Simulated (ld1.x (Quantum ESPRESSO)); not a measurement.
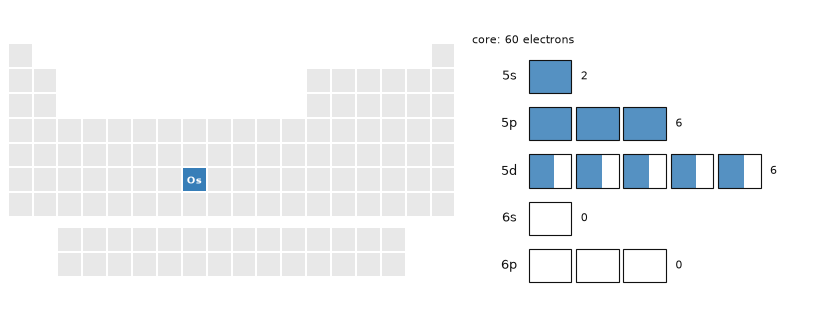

Left, the place of osmium in the periodic table; right, the valence shells of the reference configuration: a box for each of the 2l + 1 orbitals, shaded by the share of the shell that is filled, with the electron count at the right.

## Pseudopotential generation: Os (part 1 of 2)

System: osmium (Os, Z = 76), core [Kr] 4d10 4f14, reference valence 5s2 5p6 5d6 6s0 6p0 (an ion of charge +2), valence charge 16.
Method: ultrasoft potential, PW91, scalar-relativistic, made with ld1.x (Quantum ESPRESSO) 7.5.

**Input file**
```
 &input
   title='Os', zed=76., rel=1, dft='PW91', iswitch=3,
   config='[Xe] 4f14 5d6 5f-2 6s0 6p0',
   nld=4, rlderiv=2.30, eminld=-10.0, emaxld=5.0, deld=0.04
 /
 &inputp
   pseudotype=3, tm=.true., lloc=-1, rcloc=1.45,
   nlcc=.true., rcore=1.25,
   which_augfun='PSQ', rmatch_augfun_nc=.true.,
   file_pseudopw='Os.UPF', file_wfcaegen='ae.wfc', file_wfcncgen='nc.wfc', file_beta='beta', file_chi='chi', file_wfcusgen='us.wfc'
 /
8
5S  1  0   2.00   0.00  1.30  1.65  0.0
6S  2  0   0.00   0.00  1.30  1.65  0.0
5P  2  1   6.00   0.00  1.65  2.10  0.0
6P  3  1   0.00   0.00  1.65  2.10  0.0
5D  3  2   6.00   0.00  1.25  1.35  0.0
5D  3  2   0.00   1.90  1.25  1.35  0.0
5F  4  3  -2.00   0.30  1.25  1.70  0.0
5F  4  3  -2.00   1.50  1.25  1.70  0.0
 &test
   configts(1)='5s2 5p6 5d6 6s0 6p0'
 /
```

**Input of the test run**
```
 &input
   title='Os', zed=76., rel=1, dft='PW91', iswitch=2,
   config='[Xe] 4f14 5d6 5f-2 6s0 6p0'
 /
 &test
   file_pseudo='Os.UPF', nconf=8,
   configts(1)='5s2 5p6 5d6 6s0 6p0',
   configts(2)='5s2 5p6 5d6 6s2 6p0',
   configts(3)='5s2 5p6 5d6 6s1 6p0',
   configts(4)='5s2 5p6 5d5 6s0 6p0',
   configts(5)='5s2 5p6 5d6 6s1.5 6p0',
   configts(6)='5s2 5p6 5d6.5 6s1.5 6p0',
   configts(7)='5s2 5p6 5d7 6s0 6p0',
   configts(8)='5s2 5p6 5d7 6s1 6p0'
 /
```

Launched with:
```bash
ld1.x < Os.in > Os.out
```

**Log**
```
     Program LD1 v.7.5
     --------------------------- All-electron run ----------------------------

     Os
     scalar relativistic calculation

     atomic number is 76.00
     dft =PW91   lsd =0 sic =0 latt =0  beta=0.20 tr2=1.0E-14
     Exchange-correlation= PW91
                           (   1   4   2   2   0   0   0)
     mesh =1275 r(mesh) =  98.91557 a.u. xmin = -7.00 dx = 0.01250
     1 Ry =  13.60569312 eV, c = 137.03599908

     n l     nl                  e(Ry)          e(Ha)          e(eV)
     1 0     1S 1( 2.00)     -5431.8694     -2715.9347    -73904.3479
     2 0     2S 1( 2.00)      -947.0499      -473.5249    -12885.2700
     2 1     2P 1( 6.00)      -824.7400      -412.3700    -11221.1599
     3 0     3S 1( 2.00)      -221.3600      -110.6800     -3011.7564
     3 1     3P 1( 6.00)      -185.4544       -92.7272     -2523.2359
     4 0     4S 1( 2.00)       -47.7088       -23.8544      -649.1110
     4 1     4P 1( 6.00)       -35.9338       -17.9669      -488.9037
     3 2     3D 1(10.00)      -145.3642       -72.6821     -1977.7808
     5 0     5S 1( 2.00)        -7.9981        -3.9990      -108.8196
     5 1     5P 1( 6.00)        -5.0065        -2.5033       -68.1174
     4 2     4D 1(10.00)       -21.3219       -10.6610      -290.0996
     4 3     4F 1(14.00)        -5.0884        -2.5442       -69.2318
     5 2     5D 1( 6.00)        -1.6906        -0.8453       -23.0011
     6 0     6S 1( 0.00)        -1.5349        -0.7675       -20.8835
     6 1     6P 1( 0.00)        -1.0184        -0.5092       -13.8555

     final scf error:  3.4E-15 reached in  30 iterations

     Etot =  -34509.155718 Ry,  -17254.577859 Ha, -469520.982636 eV

     Ekin =   38258.225236 Ry,   19129.112618 Ha,  520529.671996 eV
     Encl =  -85439.278075 Ry,  -42719.639038 Ha,-1162460.598144 eV
     Eh   =   13350.755898 Ry,    6675.377949 Ha,  181646.287704 eV
     Exc  =    -678.858777 Ry,    -339.429388 Ha,   -9236.344192 eV

     normalization and overlap integrals

     s(1S/1S) =  1.000000  <r> =   0.0177  <r2> =    0.0004  r(max) =   0.0110
     s(2S/2S) =  1.000000  <r> =   0.0749  <r2> =    0.0066  r(max) =   0.0636
     s(2P/2P) =  1.000000  <r> =   0.0673  <r2> =    0.0055  r(max) =   0.0520
     s(3S/3S) =  1.000000  <r> =   0.1939  <r2> =    0.0430  r(max) =   0.1794
     s(3P/3P) =  1.000000  <r> =   0.1945  <r2> =    0.0439  r(max) =   0.1772
     s(4S/4S) =  1.000000  <r> =   0.4318  <r2> =    0.2104  r(max) =   0.4042
     s(4P/4P) =  1.000000  <r> =   0.4594  <r2> =    0.2400  r(max) =   0.4250
     s(3D/3D) =  1.000000  <r> =   0.1762  <r2> =    0.0364  r(max) =   0.1450
     s(5S/5S) =  1.000000  <r> =   1.0060  <r2> =    1.1363  r(max) =   0.9110
     s(5P/5P) =  1.000000  <r> =   1.1684  <r2> =    1.5450  r(max) =   1.0323
     s(4D/4D) =  1.000000  <r> =   0.4890  <r2> =    0.2767  r(max) =   0.4357
     s(4F/4F) =  1.000000  <r> =   0.5565  <r2> =    0.3821  r(max) =   0.4042
     s(5D/5D) =  1.000000  <r> =   1.6978  <r2> =    3.3815  r(max) =   1.3421
     s(6S/6S) =  1.000000  <r> =   2.6334  <r2> =    7.7834  r(max) =   2.3263
     s(6P/6P) =  1.000000  <r> =   3.3317  <r2> =   12.4385  r(max) =   2.9132

     ------------------------ End of All-electron run ------------------------

     --------------------- Generating US pseudopotential ---------------------

      Generating local potential from pseudized AE potential:
      Matching radius rcloc =   1.4500

      Local pseudo, rcloc= 1.447 Estimated cut-off energy=    11.57 Ry

      Computing core charge for nlcc:

       r > 1.26 : true rho core
       r < 1.26 : rho core = a sin(br)/r    a=   3.04  b=   2.18

      Integrated core pseudo-charge :   2.19
      Wfc-us  5S rcutus= 1.639  Estimated cut-off energy=    20.74 Ry
      Wfc-us  6S rcutus= 1.639  Estimated cut-off energy=    41.94 Ry
      Wfc-us  5P rcutus= 2.105  Estimated cut-off energy=    19.86 Ry
      Wfc-us  6P rcutus= 2.105  Estimated cut-off energy=    37.33 Ry
      Wfc-us  5D rcutus= 1.342  Estimated cut-off energy=    61.48 Ry
      Wfc-us  5D rcutus= 1.342  Estimated cut-off energy=    69.37 Ry
      Wfc-us  5F rcutus= 1.681  Estimated cut-off energy=    51.27 Ry
      Wfc-us  5F rcutus= 1.681  Estimated cut-off energy=    52.70 Ry

     Q pseudized with Bessel functions
     Expected ecutrho=     336.4755 due to l1=  3   l2=  3

     ------------------- End of pseudopotential generation -------------------

     --------------------------- All-electron run ----------------------------

     Os
     scalar relativistic calculation

     atomic number is 76.00
     dft =PW91   lsd =0 sic =0 latt =0  beta=0.20 tr2=1.0E-14
     Exchange-correlation= PW91
                           (   1   4   2   2   0   0   0)
     mesh =1275 r(mesh) =  98.91557 a.u. xmin = -7.00 dx = 0.01250
     1 Ry =  13.60569312 eV, c = 137.03599908

     n l     nl                  e(Ry)          e(Ha)          e(eV)
     1 0     1S 1( 2.00)     -5431.8694     -2715.9347    -73904.3479
     2 0     2S 1( 2.00)      -947.0499      -473.5249    -12885.2700
     2 1     2P 1( 6.00)      -824.7400      -412.3700    -11221.1599
     3 0     3S 1( 2.00)      -221.3600      -110.6800     -3011.7564
     3 1     3P 1( 6.00)      -185.4544       -92.7272     -2523.2359
     4 0     4S 1( 2.00)       -47.7088       -23.8544      -649.1110
     4 1     4P 1( 6.00)       -35.9338       -17.9669      -488.9037
     3 2     3D 1(10.00)      -145.3642       -72.6821     -1977.7808
     5 0     5S 1( 2.00)        -7.9981        -3.9990      -108.8196
     5 1     5P 1( 6.00)        -5.0065        -2.5033       -68.1174
     4 2     4D 1(10.00)       -21.3219       -10.6610      -290.0996
     4 3     4F 1(14.00)        -5.0884        -2.5442       -69.2318
     5 2     5D 1( 6.00)        -1.6906        -0.8453       -23.0011
     6 0     6S 1( 0.00)        -1.5349        -0.7675       -20.8835
     6 1     6P 1( 0.00)        -1.0184        -0.5092       -13.8555

     final scf error:  3.4E-15 reached in  30 iterations

     Etot =  -34509.155718 Ry,  -17254.577859 Ha, -469520.982636 eV

     Ekin =   38258.225236 Ry,   19129.112618 Ha,  520529.671996 eV
     Encl =  -85439.278075 Ry,  -42719.639038 Ha,-1162460.598144 eV
     Eh   =   13350.755898 Ry,    6675.377949 Ha,  181646.287704 eV
     Exc  =    -678.858777 Ry,    -339.429388 Ha,   -9236.344192 eV

     normalization and overlap integrals

     s(1S/1S) =  1.000000  <r> =   0.0177  <r2> =    0.0004  r(max) =   0.0110
     s(2S/2S) =  1.000000  <r> =   0.0749  <r2> =    0.0066  r(max) =   0.0636
     s(2P/2P) =  1.000000  <r> =   0.0673  <r2> =    0.0055  r(max) =   0.0520
     s(3S/3S) =  1.000000  <r> =   0.1939  <r2> =    0.0430  r(max) =   0.1794
     s(3P/3P) =  1.000000  <r> =   0.1945  <r2> =    0.0439  r(max) =   0.1772
     s(4S/4S) =  1.000000  <r> =   0.4318  <r2> =    0.2104  r(max) =   0.4042
     s(4P/4P) =  1.000000  <r> =   0.4594  <r2> =    0.2400  r(max) =   0.4250
     s(3D/3D) =  1.000000  <r> =   0.1762  <r2> =    0.0364  r(max) =   0.1450
     s(5S/5S) =  1.000000  <r> =   1.0060  <r2> =    1.1363  r(max) =   0.9110
     s(5P/5P) =  1.000000  <r> =   1.1684  <r2> =    1.5450  r(max) =   1.0323
     s(4D/4D) =  1.000000  <r> =   0.4890  <r2> =    0.2767  r(max) =   0.4357
     s(4F/4F) =  1.000000  <r> =   0.5565  <r2> =    0.3821  r(max) =   0.4042
     s(5D/5D) =  1.000000  <r> =   1.6978  <r2> =    3.3815  r(max) =   1.3421
     s(6S/6S) =  1.000000  <r> =   2.6334  <r2> =    7.7834  r(max) =   2.3263
     s(6P/6P) =  1.000000  <r> =   3.3317  <r2> =   12.4385  r(max) =   2.9132

     ------------------------ End of All-electron run ------------------------

     Computing logarithmic derivative in   2.31182
     Message from routine run_pseudo:
     Warning: convergence not achieved
     Computing logarithmic derivative in   2.31182
     Computing the partial wave expansion
     R is outside the sphere for l=    0 j= 0.00
     R is outside the sphere for l=    0 j= 0.00
     R is outside the sphere for l=    1 j= 0.00
     R is outside the sphere for l=    1 j= 0.00
     R is outside the sphere for l=    2 j= 0.00
     R is outside the sphere for l=    2 j= 0.00
     R is outside the sphere for l=    3 j= 0.00
     R is outside the sphere for l=    3 j= 0.00

     ---------------------- Testing the pseudopotential ----------------------

     Os
     scalar relativistic calculation

     atomic number is 76.00   valence charge is 16.00
     dft =PW91   lsd =0 sic =0 latt =0  beta=0.20 tr2=1.0E-14
     mesh =1275 r(mesh) =  98.91557 xmin = -7.00 dx = 0.01250

     n l     nl             e AE (Ry)        e PS (Ry)    De AE-PS (Ry)
     1 0     5S   1( 2.00)       -7.99809       -7.99809       -0.00000
     2 1     5P   1( 6.00)       -5.00654       -5.00654       -0.00000
     3 2     5D   1( 6.00)       -1.69055       -1.69055       -0.00000
     2 0     6S   1( 0.00)       -1.53491       -1.53491       -0.00000
     3 1     6P   1( 0.00)       -1.01836       -1.01836       -0.00000

     eps = 1.9E-11  iter =201

     Etot =  -34509.155718 Ry,  -17254.577859 Ha, -469520.982636 eV
     Etotps =  -184.723348 Ry,     -92.361674 Ha,   -2513.289179 eV

     Ekin =      51.205600 Ry,      25.602800 Ha,     696.687681 eV
     Encl =    -368.938765 Ry,    -184.469382 Ha,   -5019.667615 eV
     Ehrt =     130.495083 Ry,      65.247542 Ha,    1775.476058 eV
     Ecxc =     -22.054165 Ry,     -11.027082 Ha,    -300.062201 eV
     (Ecc =      -2.268186 Ry,      -1.134093 Ha,     -30.860239 eV)
     Epseu=      24.568899 Ry,      12.284449 Ha,     334.276898 eV

     ---------------------- End of pseudopotential test ----------------------
```

**Output of the test run (extracts)**
```
     ---------------------- Testing the pseudopotential ----------------------

     Os
     scalar relativistic calculation

     atomic number is 76.00   valence charge is 16.00
     dft =PW91   lsd =0 sic =0 latt =0  beta=0.20 tr2=1.0E-14
     mesh =1275 r(mesh) =  98.91557 xmin = -7.00 dx = 0.01250

     n l     nl             e AE (Ry)        e PS (Ry)    De AE-PS (Ry)
     1 0     5S   1( 2.00)       -7.99809       -7.99809       -0.00000
     2 1     5P   1( 6.00)       -5.00654       -5.00654       -0.00000
     3 2     5D   1( 6.00)       -1.69055       -1.69055       -0.00000
     2 0     6S   1( 0.00)       -1.53491       -1.53491       -0.00000
     3 1     6P   1( 0.00)       -1.01836       -1.01836       -0.00000

     eps = 6.4E-11  iter =201

     Etot =  -34509.155718 Ry,  -17254.577859 Ha, -469520.982638 eV
     Etotps =  -184.723348 Ry,     -92.361674 Ha,   -2513.289179 eV

     Ekin =      51.205600 Ry,      25.602800 Ha,     696.687681 eV
     Encl =    -368.938765 Ry,    -184.469382 Ha,   -5019.667615 eV
     Ehrt =     130.495083 Ry,      65.247542 Ha,    1775.476058 eV
     Ecxc =     -22.054165 Ry,     -11.027082 Ha,    -300.062201 eV
     (Ecc =      -2.268186 Ry,      -1.134093 Ha,     -30.860239 eV)
     Epseu=      24.568899 Ry,      12.284449 Ha,     334.276898 eV

     ---------------------- End of pseudopotential test ----------------------

     ---------------------- Testing the pseudopotential ----------------------

     Os
     scalar relativistic calculation

     atomic number is 76.00   valence charge is 16.00
     dft =PW91   lsd =0 sic =0 latt =0  beta=0.20 tr2=1.0E-14
     mesh =1275 r(mesh) =  98.91557 xmin = -7.00 dx = 0.01250

     n l     nl             e AE (Ry)        e PS (Ry)    De AE-PS (Ry)
     1 0     5S   1( 2.00)       -6.73533       -6.73411       -0.00123
     2 1     5P   1( 6.00)       -3.74132       -3.73991       -0.00141
     3 2     5D   1( 6.00)       -0.46386       -0.46304       -0.00082
     2 0     6S   1( 2.00)       -0.45636       -0.45658        0.00022
     3 1     6P   1( 0.00)       -0.09779       -0.09738       -0.00041

     eps = 9.4E-12  iter =201

     Etot =  -34511.113899 Ry,  -17255.556949 Ha, -469547.625039 eV
     Etotps =  -186.682169 Ry,     -93.341084 Ha,   -2539.940301 eV
     dEtot_ae =      -1.958180 Ry
     dEtot_ps =      -1.958821 Ry,   Delta E=       0.000641 Ry

     Ekin =      54.107617 Ry,      27.053808 Ha,     736.171631 eV
     Encl =    -388.997764 Ry,    -194.498882 Ha,   -5292.584200 eV
     Ehrt =     149.308662 Ry,      74.654331 Ha,    2031.447829 eV
     Ecxc =     -22.907640 Ry,     -11.453820 Ha,    -311.674324 eV
     (Ecc =      -2.268186 Ry,      -1.134093 Ha,     -30.860239 eV)
     Epseu=      21.806957 Ry,      10.903478 Ha,     296.698763 eV

     ---------------------- End of pseudopotential test ----------------------

     ---------------------- Testing the pseudopotential ----------------------

     Os
     scalar relativistic calculation

     atomic number is 76.00   valence charge is 16.00
     dft =PW91   lsd =0 sic =0 latt =0  beta=0.20 tr2=1.0E-14
     mesh =1275 r(mesh) =  98.91557 xmin = -7.00 dx = 0.01250

     n l     nl             e AE (Ry)        e PS (Ry)    De AE-PS (Ry)
     1 0     5S   1( 2.00)       -7.32804       -7.32729       -0.00075
     2 1     5P   1( 6.00)       -4.33608       -4.33536       -0.00071
     3 2     5D   1( 6.00)       -1.04432       -1.04398       -0.00034
     2 0     6S   1( 1.00)       -0.97155       -0.97146       -0.00009
     3 1     6P   1( 0.00)       -0.52716       -0.52640       -0.00076

     eps = 3.4E-10  iter =201

     Etot =  -34510.404819 Ry,  -17255.202409 Ha, -469537.977514 eV
     Etotps =  -185.972795 Ry,     -92.986398 Ha,   -2530.288783 eV
     dEtot_ae =      -1.249100 Ry
     dEtot_ps =      -1.249448 Ry,   Delta E=       0.000348 Ry

     Ekin =      52.929332 Ry,      26.464666 Ha,     720.140251 eV
     Encl =    -379.589694 Ry,    -189.794847 Ha,   -5164.580885 eV
     Ehrt =     140.163010 Ry,      70.081505 Ha,    1907.014896 eV
     Ecxc =     -22.497521 Ry,     -11.248761 Ha,    -306.094372 eV
     (Ecc =      -2.268186 Ry,      -1.134093 Ha,     -30.860239 eV)
     Epseu=      23.022078 Ry,      11.511039 Ha,     313.231328 eV

     ---------------------- End of pseudopotential test ----------------------

     ---------------------- Testing the pseudopotential ----------------------

     Os
     scalar relativistic calculation

     atomic number is 76.00   valence charge is 16.00
     dft =PW91   lsd =0 sic =0 latt =0  beta=0.20 tr2=1.0E-14
     mesh =1275 r(mesh) =  98.91557 xmin = -7.00 dx = 0.01250

     n l     nl             e AE (Ry)        e PS (Ry)    De AE-PS (Ry)
     1 0     5S   1( 2.00)       -8.99217       -8.98219       -0.00998  !
     2 1     5P   1( 6.00)       -5.98077       -5.97346       -0.00731  !
     3 2     5D   1( 5.00)       -2.57736       -2.57437       -0.00299
     2 0     6S   1( 0.00)       -2.24422       -2.24411       -0.00012
     3 1     6P   1( 0.00)       -1.63198       -1.63257        0.00059

     eps = 1.3E-10  iter =201

     Etot =  -34507.029650 Ry,  -17253.514825 Ha, -469492.056005 eV
     Etotps =  -182.598134 Ry,     -91.299067 Ha,   -2484.374176 eV
     dEtot_ae =       2.126068 Ry
     dEtot_ps =       2.125214 Ry,   Delta E=       0.000855 Ry

     Ekin =      50.369370 Ry,      25.184685 Ha,     685.310197 eV
     Encl =    -353.038807 Ry,    -176.519404 Ha,   -4803.337672 eV
     Ehrt =     117.600603 Ry,      58.800301 Ha,    1600.037714 eV
     Ecxc =     -21.148657 Ry,     -10.574329 Ha,    -287.742140 eV
     (Ecc =      -2.268186 Ry,      -1.134093 Ha,     -30.860239 eV)
     Epseu=      23.619357 Ry,      11.809679 Ha,     321.357727 eV

     ---------------------- End of pseudopotential test ----------------------

     ---------------------- Testing the pseudopotential ----------------------

     Os
     scalar relativistic calculation

     atomic number is 76.00   valence charge is 16.00
     dft =PW91   lsd =0 sic =0 latt =0  beta=0.20 tr2=1.0E-14
     mesh =1275 r(mesh) =  98.91557 xmin = -7.00 dx = 0.01250

     n l     nl             e AE (Ry)        e PS (Ry)    De AE-PS (Ry)
     1 0     5S   1( 2.00)       -7.02098       -7.01989       -0.00109
     2 1     5P   1( 6.00)       -4.02814       -4.02705       -0.00108
     3 2     5D   1( 6.00)       -0.74477       -0.74423       -0.00053
     2 0     6S   1( 1.50)       -0.70706       -0.70707        0.00001
     3 1     6P   1( 0.00)       -0.30284       -0.30216       -0.00068

     eps = 1.2E-10  iter =201

     Etot =  -34510.823796 Ry,  -17255.411898 Ha, -469543.677987 eV
     Etotps =  -186.391898 Ry,     -93.195949 Ha,   -2535.990958 eV
     dEtot_ae =      -1.668077 Ry
     dEtot_ps =      -1.668550 Ry,   Delta E=       0.000473 Ry

     Ekin =      53.575465 Ry,      26.787733 Ha,     728.931337 eV
     Encl =    -384.467105 Ry,    -192.233553 Ha,   -5230.941452 eV
     Ehrt =     144.824604 Ry,      72.412302 Ha,    1970.439125 eV
     Ecxc =     -22.708473 Ry,     -11.354237 Ha,    -308.964521 eV
     (Ecc =      -2.268186 Ry,      -1.134093 Ha,     -30.860239 eV)
     Epseu=      22.383612 Ry,      11.191806 Ha,     304.544553 eV

     ---------------------- End of pseudopotential test ----------------------

     ---------------------- Testing the pseudopotential ----------------------

     Os
     scalar relativistic calculation

     atomic number is 76.00   valence charge is 16.00
     dft =PW91   lsd =0 sic =0 latt =0  beta=0.20 tr2=1.0E-14
     mesh =1275 r(mesh) =  98.91557 xmin = -7.00 dx = 0.01250

     n l     nl             e AE (Ry)        e PS (Ry)    De AE-PS (Ry)
     1 0     5S   1( 2.00)       -6.64557       -6.64623        0.00066
     2 1     5P   1( 6.00)       -3.65749       -3.65776        0.00028
     3 2     5D   1( 6.50)       -0.40476       -0.40467       -0.00009
     2 0     6S   1( 1.50)       -0.42932       -0.42916       -0.00016
     3 1     6P   1( 0.00)       -0.08708       -0.08673       -0.00034

     eps = 9.6E-11  iter =201

     Etot =  -34511.109671 Ry,  -17255.554835 Ha, -469547.567518 eV
     Etotps =  -186.677601 Ry,     -93.338801 Ha,   -2539.878156 eV
     dEtot_ae =      -1.953953 Ry
     dEtot_ps =      -1.954254 Ry,   Delta E=       0.000301 Ry

     Ekin =      53.529081 Ry,      26.764540 Ha,     728.300245 eV
     Encl =    -390.478333 Ry,    -195.239167 Ha,   -5312.728371 eV
     Ehrt =     150.425142 Ry,      75.212571 Ha,    2046.638321 eV
     Ecxc =     -23.037251 Ry,     -11.518625 Ha,    -313.437767 eV
     (Ecc =      -2.268186 Ry,      -1.134093 Ha,     -30.860239 eV)
     Epseu=      22.883760 Ry,      11.441880 Ha,     311.349416 eV

     ---------------------- End of pseudopotential test ----------------------
```

(Continued in part 2.) Outcome of the run: generated, but the overlap operator is not positive, so unusable.

The run behind this took 13 s on one thread (processor not recorded).
